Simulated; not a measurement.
BH₄F: molecular dynamics (part 1 of 3)

- system: BH₄F
- method: RKS B3LYP-D4/def2-SVP

It belongs to a series of runs on one base structure; here: dynamics from the highest image of the converged band. Figures and captions count atoms from 1; the log counts them from 0 in places.

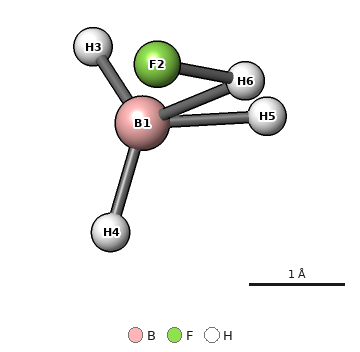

The input geometry (ball-and-stick view, seen at a tilt; atoms are numbered from 1 in the order of the input). Bond lengths as drawn: B–H 1.20 to 1.45 Å and F–H 1.14 Å.

Results in brief

- outcome: finished
- mean temperature over the second half: 484 K
- trajectory: 200 steps, 100 fs
- ensemble: nve
- temperature in the input: 300.0 K
- time step: 0.5 fs
- potential energy (last step): −3454.3769 eV
- mean-field energy (last step): −3454.3323 eV
- largest force (length of the vector) (last step): 1.448 eV/Å
- hardware: 1 thread of Intel Xeon @ 2.50GHz (Skylake/Cascade Lake), 32 GiB of memory available, shared host
- wall time: 3.3 min
- peak memory: 0.1 GiB

Notes

So short a trajectory is not equilibrated.

Input
```yaml
crystal:
  periodic: [false, false, false]
  atoms:
    - { symbol: B, position_ang: [0.011072, -0.224273, 0.019551] }
    - { symbol: F, position_ang: [0.012831, 0.05032, 1.634153] }
    - { symbol: H, position_ang: [1.05685, 0.122047, -0.455584] }
    - { symbol: H, position_ang: [-1.057628, 0.063714, -0.44336] }
    - { symbol: H, position_ang: [0.04825, -1.517766, 0.278053] }
    - { symbol: H, position_ang: [0.040028, -1.019942, 1.231389] }
basis:
  gaussian: { orbitals: def2-SVP }
hamiltonian:
  xc: b3lyp
  dispersion: d4
md:
  timestep: 0.5
  n_steps: 200
  ensemble: nve
  temperature: 300.0
  initial_velocities: maxwell_boltzmann
  seed: 5020
```

Launch command:
```bash
dft run input.yaml --threads 1 --pin off --max-ram 2048MiB --backend cpu --events-out ev --progress --plain --runs-dir out
```

Log
```
Engine: dft, x86_64-unknown-linux-gnu
Functional definition: B3LYP
  parameter a0 = 0.2
  parameter ax = 0.72
  parameter ac = 0.81
  exchange = (1 - a0 - ax)*slater_x + ax*b88_x + a0*exact_x
  correlation = (1 - ac)*vwn_rpa_c + ac*lyp_c
524 factors; integrals over basis functions are off by at most 5.3e-4 eV
mean field evaluation 1: about -3453.1704 eV, gradient 2.2e1 eV
mean field evaluation 2: about -3453.2898 eV, gradient 2.4e1 eV
mean field evaluation 4: about -3454.3149 eV, gradient 6.4e-1 eV
mean field evaluation 8: about -3454.3114 eV, gradient 1.7e-3 eV
mean field -3454.31143199 eV, -126.9436037091 hartree, gradient 2.3e-5 eV, S^2 0.000000; 0 other end points of the search recorded, 0 dependent functions left out
the calculation of the forces begins
reference -3454.31161474 eV, -126.9436104252 hartree; 9, 9 occupied and 39, 39 virtual orbitals, 524 factors
md step     0: t =     0.00 fs  T =   300.0 K  F+E_penalty+E_count = -3454.37631903 eV  E_kin = 0.155112 eV  conserved = -3454.22120703 eV  (22 SCF iters)
these checks for a lower state are left out or cut short: starts, cluster_reference, orbital_swaps, neighbouring_geometries, increment
524 factors; integrals over basis functions are off by at most 5.2e-4 eV
mean field evaluation 16: about -3454.3099 eV, gradient 3.1e-2 eV
mean field -3454.30991417 eV, -126.9435479305 hartree, gradient 2.7e-5 eV, S^2 0.000000; 0 other end points of the search recorded, 0 dependent functions left out
the calculation of the forces begins
reference -3454.31009714 eV, -126.9435546546 hartree; 9, 9 occupied and 39, 39 virtual orbitals, 524 factors
md step     1: t =     0.50 fs  T =   297.2 K  F+E_penalty+E_count = -3454.37483026 eV  E_kin = 0.153674 eV  conserved = -3454.22115644 eV  (23 SCF iters, 3 dispersion substeps)
[... from here on the SCF iterations and repeated set-up lines of each step are left out, up to the last step ...]
md step     2: t =     1.00 fs  T =   289.7 K  F+E_penalty+E_count = -3454.37088146 eV  E_kin = 0.149797 eV  conserved = -3454.22108412 eV  (23 SCF iters, 3 dispersion substeps)
md step     3: t =     1.50 fs  T =   279.5 K  F+E_penalty+E_count = -3454.36552201 eV  E_kin = 0.144522 eV  conserved = -3454.22099984 eV  (23 SCF iters, 3 dispersion substeps)
md step     4: t =     2.00 fs  T =   269.0 K  F+E_penalty+E_count = -3454.36001560 eV  E_kin = 0.139100 eV  conserved = -3454.22091583 eV  (23 SCF iters, 3 dispersion substeps)
md step     5: t =     2.50 fs  T =   260.7 K  F+E_penalty+E_count = -3454.35564239 eV  E_kin = 0.134797 eV  conserved = -3454.22084503 eV  (23 SCF iters, 3 dispersion substeps)
md step     6: t =     3.00 fs  T =   256.6 K  F+E_penalty+E_count = -3454.35349480 eV  E_kin = 0.132696 eV  conserved = -3454.22079849 eV  (22 SCF iters, 3 dispersion substeps)
md step     7: t =     3.50 fs  T =   258.2 K  F+E_penalty+E_count = -3454.35430825 eV  E_kin = 0.133525 eV  conserved = -3454.22078364 eV  (22 SCF iters, 3 dispersion substeps)
md step     8: t =     4.00 fs  T =   266.0 K  F+E_penalty+E_count = -3454.35835384 eV  E_kin = 0.137551 eV  conserved = -3454.22080331 eV  (22 SCF iters, 3 dispersion substeps)
md step     9: t =     4.50 fs  T =   279.6 K  F+E_penalty+E_count = -3454.36540263 eV  E_kin = 0.144547 eV  conserved = -3454.22085580 eV  (22 SCF iters, 3 dispersion substeps)
md step    10: t =     5.00 fs  T =   297.5 K  F+E_penalty+E_count = -3454.37476086 eV  E_kin = 0.153826 eV  conserved = -3454.22093476 eV  (22 SCF iters, 3 dispersion substeps)
md step    11: t =     5.50 fs  T =   317.9 K  F+E_penalty+E_count = -3454.38537835 eV  E_kin = 0.164350 eV  conserved = -3454.22102812 eV  (21 SCF iters, 3 dispersion substeps)
md step    12: t =     6.00 fs  T =   338.3 K  F+E_penalty+E_count = -3454.39604474 eV  E_kin = 0.174929 eV  conserved = -3454.22111610 eV  (22 SCF iters, 3 dispersion substeps)
md step    13: t =     6.50 fs  T =   356.9 K  F+E_penalty+E_count = -3454.40569495 eV  E_kin = 0.184524 eV  conserved = -3454.22117138 eV  (22 SCF iters, 3 dispersion substeps)
md step    14: t =     7.00 fs  T =   372.6 K  F+E_penalty+E_count = -3454.41381010 eV  E_kin = 0.192644 eV  conserved = -3454.22116624 eV  (22 SCF iters, 3 dispersion substeps)
md step    15: t =     7.50 fs  T =   386.2 K  F+E_penalty+E_count = -3454.42079465 eV  E_kin = 0.199704 eV  conserved = -3454.22109020 eV  (22 SCF iters, 3 dispersion substeps)
md step    16: t =     8.00 fs  T =   400.6 K  F+E_penalty+E_count = -3454.42807208 eV  E_kin = 0.207102 eV  conserved = -3454.22097023 eV  (22 SCF iters, 3 dispersion substeps)
md step    17: t =     8.50 fs  T =   419.2 K  F+E_penalty+E_count = -3454.43762957 eV  E_kin = 0.216758 eV  conserved = -3454.22087188 eV  (22 SCF iters, 3 dispersion substeps)
md step    18: t =     9.00 fs  T =   445.2 K  F+E_penalty+E_count = -3454.45103620 eV  E_kin = 0.230172 eV  conserved = -3454.22086386 eV  (22 SCF iters, 3 dispersion substeps)
md step    19: t =     9.50 fs  T =   478.7 K  F+E_penalty+E_count = -3454.46846528 eV  E_kin = 0.247500 eV  conserved = -3454.22096564 eV  (21 SCF iters, 3 dispersion substeps)
md step    20: t =    10.00 fs  T =   517.1 K  F+E_penalty+E_count = -3454.48846324 eV  E_kin = 0.267337 eV  conserved = -3454.22112644 eV  (21 SCF iters, 3 dispersion substeps)
md step    21: t =    10.50 fs  T =   556.0 K  F+E_penalty+E_count = -3454.50873356 eV  E_kin = 0.287472 eV  conserved = -3454.22126195 eV  (21 SCF iters, 3 dispersion substeps)
md step    22: t =    11.00 fs  T =   592.0 K  F+E_penalty+E_count = -3454.52739640 eV  E_kin = 0.306082 eV  conserved = -3454.22131414 eV  (20 SCF iters, 3 dispersion substeps)
md step    23: t =    11.50 fs  T =   623.9 K  F+E_penalty+E_count = -3454.54385907 eV  E_kin = 0.322578 eV  conserved = -3454.22128104 eV  (21 SCF iters, 3 dispersion substeps)
md step    24: t =    12.00 fs  T =   653.0 K  F+E_penalty+E_count = -3454.55884573 eV  E_kin = 0.337642 eV  conserved = -3454.22120379 eV  (21 SCF iters, 3 dispersion substeps)
md step    25: t =    12.50 fs  T =   682.0 K  F+E_penalty+E_count = -3454.57375873 eV  E_kin = 0.352624 eV  conserved = -3454.22113492 eV  (21 SCF iters, 3 dispersion substeps)
md step    26: t =    13.00 fs  T =   713.1 K  F+E_penalty+E_count = -3454.58983949 eV  E_kin = 0.368725 eV  conserved = -3454.22111434 eV  (21 SCF iters, 3 dispersion substeps)
md step    27: t =    13.50 fs  T =   747.2 K  F+E_penalty+E_count = -3454.60750743 eV  E_kin = 0.386347 eV  conserved = -3454.22116034 eV  (22 SCF iters, 3 dispersion substeps)
md step    28: t =    14.00 fs  T =   782.9 K  F+E_penalty+E_count = -3454.62604333 eV  E_kin = 0.404775 eV  conserved = -3454.22126841 eV  (22 SCF iters, 3 dispersion substeps)
md step    29: t =    14.50 fs  T =   816.7 K  F+E_penalty+E_count = -3454.64365588 eV  E_kin = 0.422246 eV  conserved = -3454.22140986 eV  (21 SCF iters, 3 dispersion substeps)
md step    30: t =    15.00 fs  T =   844.1 K  F+E_penalty+E_count = -3454.65795160 eV  E_kin = 0.436420 eV  conserved = -3454.22153119 eV  (21 SCF iters, 3 dispersion substeps)
md step    31: t =    15.50 fs  T =   861.1 K  F+E_penalty+E_count = -3454.66679748 eV  E_kin = 0.445233 eV  conserved = -3454.22156425 eV  (22 SCF iters, 3 dispersion substeps)
md step    32: t =    16.00 fs  T =   866.3 K  F+E_penalty+E_count = -3454.66938914 eV  E_kin = 0.447931 eV  conserved = -3454.22145860 eV  (21 SCF iters, 3 dispersion substeps)
md step    33: t =    16.50 fs  T =   862.2 K  F+E_penalty+E_count = -3454.66701506 eV  E_kin = 0.445785 eV  conserved = -3454.22122990 eV  (22 SCF iters, 3 dispersion substeps)
md step    34: t =    17.00 fs  T =   854.5 K  F+E_penalty+E_count = -3454.66281519 eV  E_kin = 0.441832 eV  conserved = -3454.22098288 eV  (22 SCF iters, 3 dispersion substeps)
md step    35: t =    17.50 fs  T =   849.8 K  F+E_penalty+E_count = -3454.66024276 eV  E_kin = 0.439382 eV  conserved = -3454.22086088 eV  (22 SCF iters, 3 dispersion substeps)
md step    36: t =    18.00 fs  T =   851.1 K  F+E_penalty+E_count = -3454.66099821 eV  E_kin = 0.440060 eV  conserved = -3454.22093814 eV  (22 SCF iters, 3 dispersion substeps)
md step    37: t =    18.50 fs  T =   856.5 K  F+E_penalty+E_count = -3454.66397405 eV  E_kin = 0.442820 eV  conserved = -3454.22115445 eV  (22 SCF iters, 3 dispersion substeps)
md step    38: t =    19.00 fs  T =   860.2 K  F+E_penalty+E_count = -3454.66611825 eV  E_kin = 0.444752 eV  conserved = -3454.22136603 eV  (21 SCF iters, 3 dispersion substeps)
md step    39: t =    19.50 fs  T =   856.9 K  F+E_penalty+E_count = -3454.66450716 eV  E_kin = 0.443050 eV  conserved = -3454.22145669 eV  (21 SCF iters, 3 dispersion substeps)
md step    40: t =    20.00 fs  T =   844.5 K  F+E_penalty+E_count = -3454.65805301 eV  E_kin = 0.436652 eV  conserved = -3454.22140130 eV  (20 SCF iters, 3 dispersion substeps)
md step    41: t =    20.50 fs  T =   825.2 K  F+E_penalty+E_count = -3454.64788990 eV  E_kin = 0.426639 eV  conserved = -3454.22125040 eV  (20 SCF iters, 3 dispersion substeps)
md step    42: t =    21.00 fs  T =   803.7 K  F+E_penalty+E_count = -3454.63660481 eV  E_kin = 0.415524 eV  conserved = -3454.22108126 eV  (22 SCF iters, 3 dispersion substeps)
md step    43: t =    21.50 fs  T =   785.4 K  F+E_penalty+E_count = -3454.62702626 eV  E_kin = 0.406067 eV  conserved = -3454.22095920 eV  (22 SCF iters, 3 dispersion substeps)
md step    44: t =    22.00 fs  T =   774.1 K  F+E_penalty+E_count = -3454.62116955 eV  E_kin = 0.400247 eV  conserved = -3454.22092235 eV  (22 SCF iters, 3 dispersion substeps)
md step    45: t =    22.50 fs  T =   771.0 K  F+E_penalty+E_count = -3454.61961181 eV  E_kin = 0.398633 eV  conserved = -3454.22097910 eV  (22 SCF iters, 3 dispersion substeps)
md step    46: t =    23.00 fs  T =   774.1 K  F+E_penalty+E_count = -3454.62136689 eV  E_kin = 0.400260 eV  conserved = -3454.22110640 eV  (21 SCF iters, 3 dispersion substeps)
md step    47: t =    23.50 fs  T =   779.5 K  F+E_penalty+E_count = -3454.62428680 eV  E_kin = 0.403038 eV  conserved = -3454.22124865 eV  (21 SCF iters, 3 dispersion substeps)
md step    48: t =    24.00 fs  T =   782.6 K  F+E_penalty+E_count = -3454.62598253 eV  E_kin = 0.404655 eV  conserved = -3454.22132789 eV  (20 SCF iters, 3 dispersion substeps)
md step    49: t =    24.50 fs  T =   780.9 K  F+E_penalty+E_count = -3454.62505835 eV  E_kin = 0.403777 eV  conserved = -3454.22128110 eV  (20 SCF iters, 3 dispersion substeps)
md step    50: t =    25.00 fs  T =   775.5 K  F+E_penalty+E_count = -3454.62205856 eV  E_kin = 0.400941 eV  conserved = -3454.22111747 eV  (21 SCF iters, 3 dispersion substeps)
md step    51: t =    25.50 fs  T =   770.4 K  F+E_penalty+E_count = -3454.61928557 eV  E_kin = 0.398340 eV  conserved = -3454.22094508 eV  (21 SCF iters, 3 dispersion substeps)
md step    52: t =    26.00 fs  T =   770.3 K  F+E_penalty+E_count = -3454.61916826 eV  E_kin = 0.398261 eV  conserved = -3454.22090697 eV  (21 SCF iters, 3 dispersion substeps)
md step    53: t =    26.50 fs  T =   775.8 K  F+E_penalty+E_count = -3454.62216729 eV  E_kin = 0.401112 eV  conserved = -3454.22105532 eV  (21 SCF iters, 3 dispersion substeps)
md step    54: t =    27.00 fs  T =   782.8 K  F+E_penalty+E_count = -3454.62602090 eV  E_kin = 0.404727 eV  conserved = -3454.22129415 eV  (21 SCF iters, 3 dispersion substeps)
md step    55: t =    27.50 fs  T =   784.6 K  F+E_penalty+E_count = -3454.62714148 eV  E_kin = 0.405681 eV  conserved = -3454.22146072 eV  (21 SCF iters, 3 dispersion substeps)
md step    56: t =    28.00 fs  T =   776.7 K  F+E_penalty+E_count = -3454.62301480 eV  E_kin = 0.401560 eV  conserved = -3454.22145516 eV  (21 SCF iters, 3 dispersion substeps)
md step    57: t =    28.50 fs  T =   759.0 K  F+E_penalty+E_count = -3454.61372747 eV  E_kin = 0.392434 eV  conserved = -3454.22129313 eV  (22 SCF iters, 3 dispersion substeps)
md step    58: t =    29.00 fs  T =   736.3 K  F+E_penalty+E_count = -3454.60178746 eV  E_kin = 0.380721 eV  conserved = -3454.22106669 eV  (22 SCF iters, 3 dispersion substeps)
md step    59: t =    29.50 fs  T =   715.3 K  F+E_penalty+E_count = -3454.59074265 eV  E_kin = 0.369864 eV  conserved = -3454.22087877 eV  (21 SCF iters, 3 dispersion substeps)
md step    60: t =    30.00 fs  T =   701.6 K  F+E_penalty+E_count = -3454.58356806 eV  E_kin = 0.362767 eV  conserved = -3454.22080124 eV  (22 SCF iters, 3 dispersion substeps)
md step    61: t =    30.50 fs  T =   697.5 K  F+E_penalty+E_count = -3454.58150665 eV  E_kin = 0.360647 eV  conserved = -3454.22085991 eV  (22 SCF iters, 3 dispersion substeps)
md step    62: t =    31.00 fs  T =   701.3 K  F+E_penalty+E_count = -3454.58363676 eV  E_kin = 0.362601 eV  conserved = -3454.22103551 eV  (22 SCF iters, 3 dispersion substeps)
md step    63: t =    31.50 fs  T =   707.7 K  F+E_penalty+E_count = -3454.58719871 eV  E_kin = 0.365935 eV  conserved = -3454.22126384 eV  (22 SCF iters, 3 dispersion substeps)
md step    64: t =    32.00 fs  T =   710.2 K  F+E_penalty+E_count = -3454.58864161 eV  E_kin = 0.367195 eV  conserved = -3454.22144645 eV  (22 SCF iters, 3 dispersion substeps)
md step    65: t =    32.50 fs  T =   703.4 K  F+E_penalty+E_count = -3454.58519299 eV  E_kin = 0.363711 eV  conserved = -3454.22148158 eV  (22 SCF iters, 3 dispersion substeps)
md step    66: t =    33.00 fs  T =   686.8 K  F+E_penalty+E_count = -3454.57641093 eV  E_kin = 0.355085 eV  conserved = -3454.22132609 eV  (22 SCF iters, 3 dispersion substeps)
md step    67: t =    33.50 fs  T =   664.8 K  F+E_penalty+E_count = -3454.56477124 eV  E_kin = 0.343718 eV  conserved = -3454.22105345 eV  (22 SCF iters, 3 dispersion substeps)
md step    68: t =    34.00 fs  T =   645.3 K  F+E_penalty+E_count = -3454.55448189 eV  E_kin = 0.333646 eV  conserved = -3454.22083561 eV  (22 SCF iters, 3 dispersion substeps)
md step    69: t =    34.50 fs  T =   634.5 K  F+E_penalty+E_count = -3454.54888488 eV  E_kin = 0.328066 eV  conserved = -3454.22081873 eV  (22 SCF iters, 3 dispersion substeps)
md step    70: t =    35.00 fs  T =   633.0 K  F+E_penalty+E_count = -3454.54829260 eV  E_kin = 0.327298 eV  conserved = -3454.22099498 eV  (22 SCF iters, 3 dispersion substeps)
md step    71: t =    35.50 fs  T =   636.1 K  F+E_penalty+E_count = -3454.55008714 eV  E_kin = 0.328873 eV  conserved = -3454.22121416 eV  (22 SCF iters, 3 dispersion substeps)
md step    72: t =    36.00 fs  T =   637.5 K  F+E_penalty+E_count = -3454.55092260 eV  E_kin = 0.329600 eV  conserved = -3454.22132237 eV  (22 SCF iters, 3 dispersion substeps)
md step    73: t =    36.50 fs  T =   634.0 K  F+E_penalty+E_count = -3454.54906126 eV  E_kin = 0.327790 eV  conserved = -3454.22127159 eV  (22 SCF iters, 3 dispersion substeps)
md step    74: t =    37.00 fs  T =   626.8 K  F+E_penalty+E_count = -3454.54517684 eV  E_kin = 0.324056 eV  conserved = -3454.22112128 eV  (22 SCF iters, 3 dispersion substeps)
md step    75: t =    37.50 fs  T =   620.0 K  F+E_penalty+E_count = -3454.54152586 eV  E_kin = 0.320556 eV  conserved = -3454.22096990 eV  (22 SCF iters, 3 dispersion substeps)
md step    76: t =    38.00 fs  T =   618.0 K  F+E_penalty+E_count = -3454.54044638 eV  E_kin = 0.319551 eV  conserved = -3454.22089550 eV  (22 SCF iters, 3 dispersion substeps)
md step    77: t =    38.50 fs  T =   623.1 K  F+E_penalty+E_count = -3454.54311083 eV  E_kin = 0.322179 eV  conserved = -3454.22093152 eV  (22 SCF iters, 3 dispersion substeps)
md step    78: t =    39.00 fs  T =   634.2 K  F+E_penalty+E_count = -3454.54895974 eV  E_kin = 0.327892 eV  conserved = -3454.22106736 eV  (22 SCF iters, 3 dispersion substeps)
md step    79: t =    39.50 fs  T =   647.1 K  F+E_penalty+E_count = -3454.55585579 eV  E_kin = 0.334601 eV  conserved = -3454.22125502 eV  (21 SCF iters, 3 dispersion substeps)
md step    80: t =    40.00 fs  T =   656.5 K  F+E_penalty+E_count = -3454.56086681 eV  E_kin = 0.339451 eV  conserved = -3454.22141574 eV  (22 SCF iters, 3 dispersion substeps)
md step    81: t =    40.50 fs  T =   657.7 K  F+E_penalty+E_count = -3454.56153731 eV  E_kin = 0.340079 eV  conserved = -3454.22145860 eV  (22 SCF iters, 3 dispersion substeps)
md step    82: t =    41.00 fs  T =   649.8 K  F+E_penalty+E_count = -3454.55730167 eV  E_kin = 0.335975 eV  conserved = -3454.22132673 eV  (22 SCF iters, 3 dispersion substeps)
md step    83: t =    41.50 fs  T =   636.8 K  F+E_penalty+E_count = -3454.55029480 eV  E_kin = 0.329235 eV  conserved = -3454.22105979 eV  (22 SCF iters, 3 dispersion substeps)
md step    84: t =    42.00 fs  T =   626.3 K  F+E_penalty+E_count = -3454.54465292 eV  E_kin = 0.323841 eV  conserved = -3454.22081156 eV  (22 SCF iters, 3 dispersion substeps)
md step    85: t =    42.50 fs  T =   625.5 K  F+E_penalty+E_count = -3454.54414779 eV  E_kin = 0.323389 eV  conserved = -3454.22075860 eV  (22 SCF iters, 3 dispersion substeps)
md step    86: t =    43.00 fs  T =   635.6 K  F+E_penalty+E_count = -3454.54956192 eV  E_kin = 0.328611 eV  conserved = -3454.22095070 eV  (22 SCF iters, 3 dispersion substeps)
md step    87: t =    43.50 fs  T =   651.2 K  F+E_penalty+E_count = -3454.55796445 eV  E_kin = 0.336705 eV  conserved = -3454.22125946 eV  (22 SCF iters, 3 dispersion substeps)
md step    88: t =    44.00 fs  T =   663.6 K  F+E_penalty+E_count = -3454.56460970 eV  E_kin = 0.343120 eV  conserved = -3454.22148929 eV  (22 SCF iters, 3 dispersion substeps)
md step    89: t =    44.50 fs  T =   666.0 K  F+E_penalty+E_count = -3454.56587633 eV  E_kin = 0.344351 eV  conserved = -3454.22152575 eV  (22 SCF iters, 3 dispersion substeps)
md step    90: t =    45.00 fs  T =   657.0 K  F+E_penalty+E_count = -3454.56107051 eV  E_kin = 0.339686 eV  conserved = -3454.22138468 eV  (22 SCF iters, 3 dispersion substeps)
md step    91: t =    45.50 fs  T =   640.4 K  F+E_penalty+E_count = -3454.55228005 eV  E_kin = 0.331118 eV  conserved = -3454.22116200 eV  (22 SCF iters, 3 dispersion substeps)
md step    92: t =    46.00 fs  T =   622.7 K  F+E_penalty+E_count = -3454.54294013 eV  E_kin = 0.321977 eV  conserved = -3454.22096357 eV  (22 SCF iters, 3 dispersion substeps)
md step    93: t =    46.50 fs  T =   609.8 K  F+E_penalty+E_count = -3454.53616904 eV  E_kin = 0.315306 eV  conserved = -3454.22086288 eV  (22 SCF iters, 3 dispersion substeps)
md step    94: t =    47.00 fs  T =   604.8 K  F+E_penalty+E_count = -3454.53357248 eV  E_kin = 0.312684 eV  conserved = -3454.22088801 eV  (22 SCF iters, 3 dispersion substeps)
md step    95: t =    47.50 fs  T =   606.8 K  F+E_penalty+E_count = -3454.53477473 eV  E_kin = 0.313754 eV  conserved = -3454.22102080 eV  (22 SCF iters, 3 dispersion substeps)
md step    96: t =    48.00 fs  T =   612.2 K  F+E_penalty+E_count = -3454.53771389 eV  E_kin = 0.316514 eV  conserved = -3454.22119949 eV  (22 SCF iters, 3 dispersion substeps)
md step    97: t =    48.50 fs  T =   615.6 K  F+E_penalty+E_count = -3454.53964411 eV  E_kin = 0.318313 eV  conserved = -3454.22133064 eV  (22 SCF iters, 3 dispersion substeps)
md step    98: t =    49.00 fs  T =   613.6 K  F+E_penalty+E_count = -3454.53860631 eV  E_kin = 0.317280 eV  conserved = -3454.22132680 eV  (22 SCF iters, 3 dispersion substeps)
md step    99: t =    49.50 fs  T =   606.5 K  F+E_penalty+E_count = -3454.53474168 eV  E_kin = 0.313571 eV  conserved = -3454.22117022 eV  (21 SCF iters, 3 dispersion substeps)
md step   100: t =    50.00 fs  T =   598.6 K  F+E_penalty+E_count = -3454.53048413 eV  E_kin = 0.309525 eV  conserved = -3454.22095929 eV  (22 SCF iters, 3 dispersion substeps)
md step   101: t =    50.50 fs  T =   596.0 K  F+E_penalty+E_count = -3454.52902195 eV  E_kin = 0.308160 eV  conserved = -3454.22086235 eV  (22 SCF iters, 3 dispersion substeps)
```
